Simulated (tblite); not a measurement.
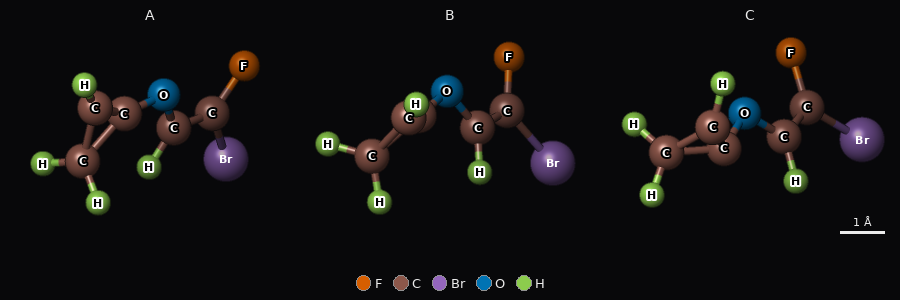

3 geometries from one relaxation of C5H4BrFO, in shuffled order. The picture is a ball-and-stick view, seen from a free direction.

The calculation used GFN2-xTB geometry optimisation, gas phase (tblite). 

### Put them in the order of the run, from the start to the converged end.

C, B, A. They are steps 0, 44, 103, at +42.9 kcal/mol, +4.69 kcal/mol relative to the last. The F atom moves most after the best rigid fit: 1.32 Å. By element the largest moves are F 1.32 Å, H 1.19 Å, Br 1.00 Å, C 0.81 Å, O 0.66 Å. Among the contacts that change: C–C 1.420 → 1.517 Å, C–C 1.430 → 1.492 Å, C–O 1.372 → 1.329 Å, C–C 1.330 → 1.299 Å. Among the angles between lasting bonds that change: O–C–C 120.3° → 150.8°, C–C–H 123.5° → 151.1°, O–C–C 128.1° → 143.8°. The energy falls by 42.9 kcal/mol in 103 geometry steps. The run took 0.55 s on 1 thread of Arm Neoverse V2, on a shared host.
